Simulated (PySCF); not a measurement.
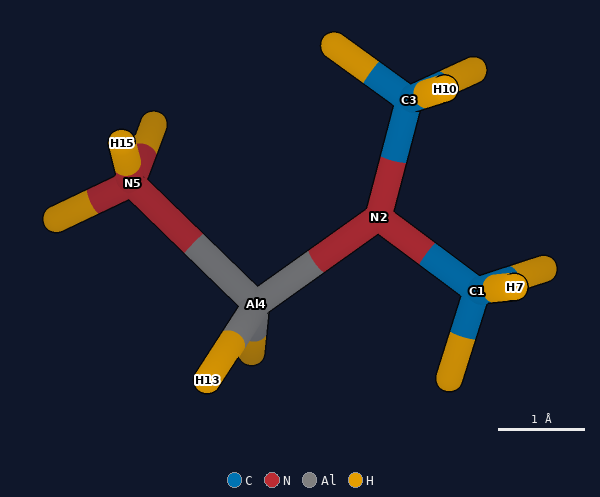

The input geometry (stick view, seen at a tilt; atoms are numbered from 1 in the order of the input). Sticks mark near contacts. Bond lengths as drawn: Al–H 1.56 Å, Al–N 1.81 to 2.04 Å, C–H 1.09 to 1.10 Å, C–N 1.45 Å and H–N 1.02 Å.

**Run report: C$_{2}$H$_{11}$AlN$_{2}$, NMR shielding calculation**

System: C$_{2}$H$_{11}$AlN$_{2}$, SMILES C[N](C)[AlH2-][NH3+].
Method: GIAO PBE0/cc-pVDZ NMR shielding, non-relativistic, gas phase (PySCF 2.14.0).

The geometry comes from this level: GFN2-xTB. It belongs to a series of runs on one base structure; here: PBE0/cc-pVDZ; grid level 3; conv 1e-06. Figures and captions count atoms from 1; the log counts them from 0 in places.

## The input
```
{"job": {"kind": "nmr", "xc": "PBE0", "basis": "cc-pVDZ", "pop": true, "scf": {"conv": 1e-06}, "grid": 3}, "charge": 0, "multiplicity": 1}
C     -1.666663    -0.907098    -0.649110
N     -0.628618    -0.111366    -0.021853
C     -1.195030     0.794238     0.953901
Al     0.967079    -0.591235    -0.731864
N      2.231447     0.640093     0.299809
H     -2.208897    -1.522910     0.079614
H     -2.400111    -0.284312    -1.176888
H     -1.190319    -1.570684    -1.375961
H     -1.722666     0.247527     1.747254
H     -1.917122     1.480091     0.490347
H     -0.404589     1.387846     1.414278
H      1.532640    -1.978518    -0.293369
H      1.252087    -0.120810    -2.191625
H      3.195473     0.464363     0.032908
H      2.014771     1.616386     0.114257
H      2.132921     0.465332     1.296891
```

The first line tells a small driver script what to run in PySCF; the rest is the geometry in Å.

Launch command:
```bash
OMP_NUM_THREADS=1 python <driver script> task.json out
```

## Output
```
final grid: 183112 points
cycle   1  E = -434.3777310795  dE =  2.225e-01  |g| = 4.708e-01  |ddm| = 6.748e+00
cycle   2  E = -434.3409795852  dE =  3.675e-02  |g| = 6.369e-01  |ddm| = 1.996e+00
cycle   3  E = -434.4369624007  dE = -9.598e-02  |g| = 8.046e-02  |ddm| = 1.060e+00
cycle   4  E = -434.4382886277  dE = -1.326e-03  |g| = 2.696e-02  |ddm| = 1.561e-01
cycle   5  E = -434.4384435520  dE = -1.549e-04  |g| = 6.559e-03  |ddm| = 4.768e-02
cycle   6  E = -434.4384531656  dE = -9.614e-06  |g| = 1.303e-03  |ddm| = 1.246e-02
cycle   7  E = -434.4384535561  dE = -3.905e-07  |g| = 3.852e-04  |ddm| = 3.072e-03
converged SCF energy = -434.4384535561

GIAO shielding tensors (ppm)
atom      isotropic    diamagn.    paramagn.     s11        s22        s33       span
  0 C      156.714     244.730     -88.015    131.275    147.498    191.371     60.096
  1 N      262.492     312.516     -50.024    239.955    259.591    287.929     47.973
  2 C      157.318     244.870     -87.552    134.409    143.026    194.520     60.111
  3 Al     504.156     801.487    -297.331    465.775    502.584    544.110     78.334
  4 N      246.597     308.579     -61.982    238.434    247.528    253.830     15.395
  5 H       29.402      29.592      -0.191     24.943     27.214     36.048     11.104
  6 H       29.406      29.584      -0.178     24.957     27.217     36.045     11.088
  7 H       28.890      30.701      -1.811     24.086     27.441     35.143     11.057
  8 H       29.246      29.930      -0.684     24.981     27.018     35.739     10.758
  9 H       29.252      29.915      -0.664     24.995     27.024     35.737     10.742
 10 H       29.433      32.724      -3.291     24.421     29.102     34.776     10.355
 11 H       27.543      31.968      -4.425     24.249     25.372     33.008      8.758
 12 H       27.546      31.942      -4.396     24.258     25.353     33.026      8.768
 13 H       29.894      28.307       1.587     24.645     24.754     40.283     15.638
 14 H       29.608      30.316      -0.708     23.891     26.454     38.479     14.587
 15 H       29.601      30.436      -0.835     23.851     26.623     38.328     14.477
```

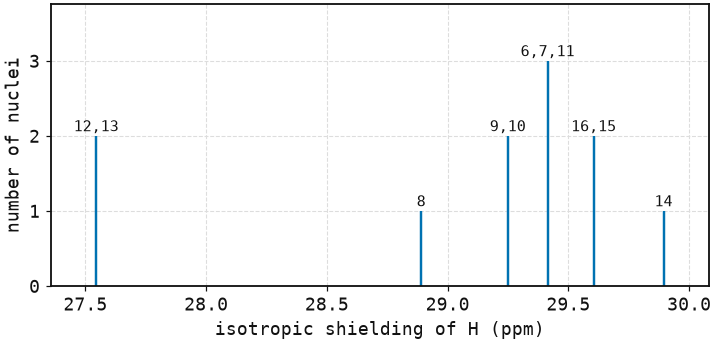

Isotropic shieldings of the hydrogen nuclei in this fixed geometry, labelled by atom number; shielding grows to the right, so chemical shift grows to the left. The least shielded is H12 (27.5 ppm), the most shielded H14 (29.9 ppm).

## Results in brief

| quantity | value |
| --- | --- |
| outcome | converged |
| total energy | −434.438454 hartree |
| HOMO | −4.91 eV |
| LUMO | 0.30 eV |
| dipole moment | 5.13 D |
| isotropic shielding, C | 156.7 to 157.3 ppm |
| isotropic shielding, N | 246.6 to 262.5 ppm |
| isotropic shielding, Al | 504.2 ppm |
| isotropic shielding, H | 27.5 to 29.9 ppm |
| hardware | 1 CPU thread, shared host |
| wall time | 13 s |
| peak memory | 0.69 GiB |

## Notes

Settings chosen away from the usual ones: PBE0/cc-pVDZ; grid level 3; conv 1e-06.

Hardware used: one thread of Arm Neoverse V2. The machine was shared with other jobs.
